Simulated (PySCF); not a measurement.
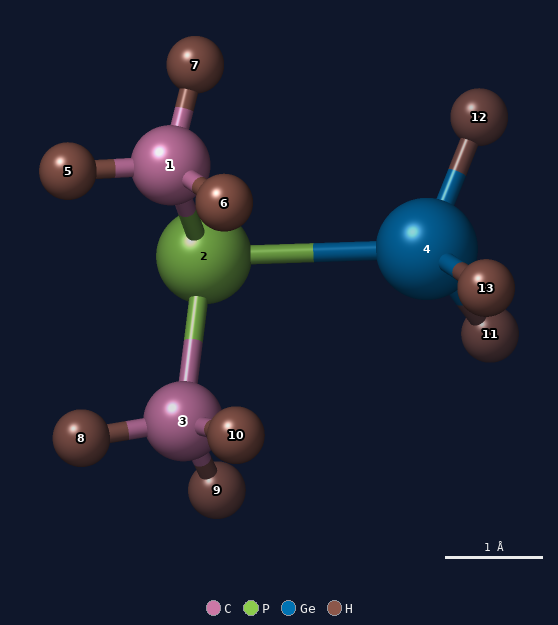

Fig. 1: The structure (ball-and-stick view, seen at a tilt; atoms are numbered from 1 in the order of the input). Sticks mark near contacts.

## NMR shielding calculation of C$_{2}$H$_{9}$GeP

C$_{2}$H$_{9}$GeP, SMILES C[P](C)[GeH3], computed with GIAO LC-wPBE/cc-pVDZ NMR shielding, non-relativistic, IEF-PCM chloroform (PySCF 2.14.0).

The geometry comes from this level: GFN2-xTB. It belongs to a series of runs on one base structure; here: solvent chloroform; LC-wPBE/cc-pVDZ. Figures and captions count atoms from 1; the log counts them from 0 in places.

The program's output
```
coarse grid: 46440 points
cycle   1  E = -2499.5074633016  dE = -4.142e-01  |g| = 2.307e-01  |ddm| = 5.818e+00
cycle   2  E = -2499.5252692218  dE = -1.781e-02  |g| = 9.382e-02  |ddm| = 9.631e-01
cycle   3  E = -2499.5276518905  dE = -2.383e-03  |g| = 2.556e-02  |ddm| = 2.601e-01
cycle   4  E = -2499.5279140626  dE = -2.622e-04  |g| = 5.865e-03  |ddm| = 1.006e-01
cycle   5  E = -2499.5279275733  dE = -1.351e-05  |g| = 1.978e-03  |ddm| = 1.991e-02
cycle   6  E = -2499.5279297002  dE = -2.127e-06  |g| = 3.571e-04  |ddm| = 8.536e-03
final grid: 95728 points
cycle   7  E = -2499.5278284610  dE = -1.794e-07  |g| = 4.262e-04  |ddm| = 3.540e-03
cycle   8  E = -2499.5278285059  dE = -4.493e-08  |g| = 2.945e-04  |ddm| = 1.401e-03
cycle   9  E = -2499.5278285288  dE = -2.289e-08  |g| = 3.464e-05  |ddm| = 5.615e-04
cycle  10  E = -2499.5278285303  dE = -1.510e-09  |g| = 6.663e-06  |ddm| = 2.826e-04
cycle  11  E = -2499.5278285303  dE = -4.366e-11  |g| = 1.720e-06  |ddm| = 3.605e-05
```

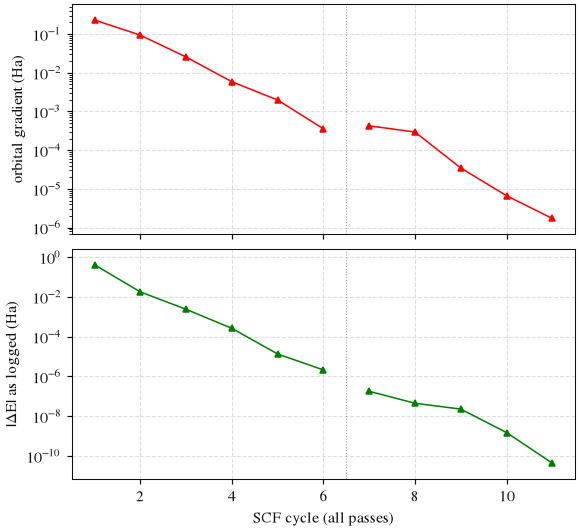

Fig. 2: Convergence of the self-consistent field: orbital gradient and size of the energy change against the SCF cycle. The dotted line marks the change from a coarse to the final integration grid. The first 6 cycles use a coarse grid, the final grid takes over at cycle 7, and the field converges after 11 cycles in all.

```
converged SCF energy = -2499.5278285303

GIAO shielding tensors (ppm)
atom      isotropic    diamagn.    paramagn.     s11        s22        s33       span
  0 C      192.451     247.293     -54.841    182.405    192.711    202.239     19.834
  1 P      527.033     968.152    -441.119    476.319    543.115    561.665     85.346
  2 C      192.444     247.257     -54.813    182.385    192.707    202.240     19.855
  3 Ge    1746.546    2754.625   -1008.078   1632.784   1744.506   1862.349    229.565
  4 H       30.530      29.817       0.713     25.501     27.303     38.786     13.285
  5 H       30.635      31.716      -1.081     25.576     29.596     36.734     11.158
  6 H       30.643      30.104       0.539     25.531     27.948     38.451     12.919
  7 H       30.529      29.779       0.751     25.496     27.304     38.789     13.293
  8 H       30.644      30.034       0.610     25.532     27.951     38.449     12.917
  9 H       30.636      31.672      -1.035     25.585     29.590     36.734     11.149
 10 H       28.315      29.606      -1.290     21.546     22.662     40.738     19.192
 11 H       28.316      29.623      -1.307     21.547     22.662     40.740     19.194
 12 H       28.385      30.222      -1.837     21.919     23.398     39.837     17.918
```

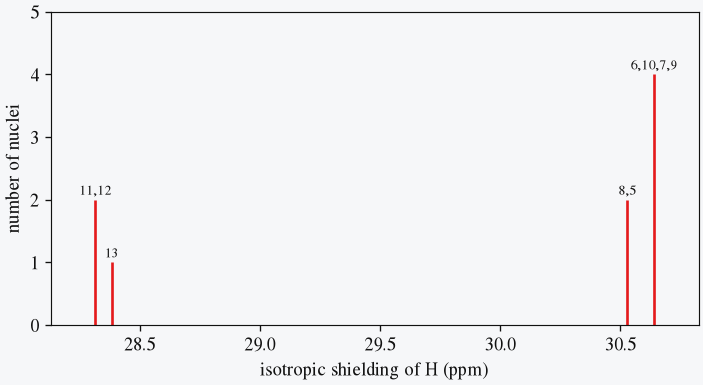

Fig. 3: Isotropic shieldings of the hydrogen nuclei in this fixed geometry, labelled by atom number; shielding grows to the right, so chemical shift grows to the left. The least shielded is H11 (28.3 ppm), the most shielded H9 (30.6 ppm).

The run was set up as follows.

Input file
```
{"job": {"kind": "nmr", "xc": "LC-wPBE", "basis": "cc-pVDZ", "solvent": "chloroform", "pop": false}, "charge": 0, "multiplicity": 1}
C     -0.401777     1.577258    -0.459336
P     -0.288810    -0.214354    -0.926896
C     -1.431997    -0.903567     0.361272
Ge     1.706177    -0.682947     0.164428
H     -1.380052     1.955101    -0.753270
H     -0.266164     1.728805     0.610215
H      0.359079     2.133886    -1.003499
H     -2.454662    -0.633394     0.101915
H     -1.352647    -1.989176     0.360546
H     -1.202860    -0.524422     1.355814
H      2.018379    -2.150816     0.189225
H      2.891834    -0.050541    -0.504167
H      1.799111    -0.245347     1.607434
```

The first line tells a small driver script what to run in PySCF; the rest is the geometry in Å.

Launched with:
```bash
OMP_NUM_THREADS=1 python <driver script> task.json out
```

Key numbers

```tsv
quantity	value
outcome	converged
total energy	−2499.527829 hartree
HOMO	−9.17 eV
LUMO	2.69 eV
dipole moment	1.77 D
isotropic shielding, C	192.4 ppm
isotropic shielding, P	527.0 ppm
isotropic shielding, Ge	1746.5 ppm
isotropic shielding, H	28.3 to 30.6 ppm
hardware	1 CPU thread, shared host
wall time	13 s
peak memory	0.81 GiB
```

Notes

Settings chosen away from the usual ones: solvent chloroform; LC-wPBE/cc-pVDZ. Spin–orbit coupling is left out, which matters for the heavy atoms.

Hardware: one thread of Arm Neoverse V1. The machine was shared with other jobs.
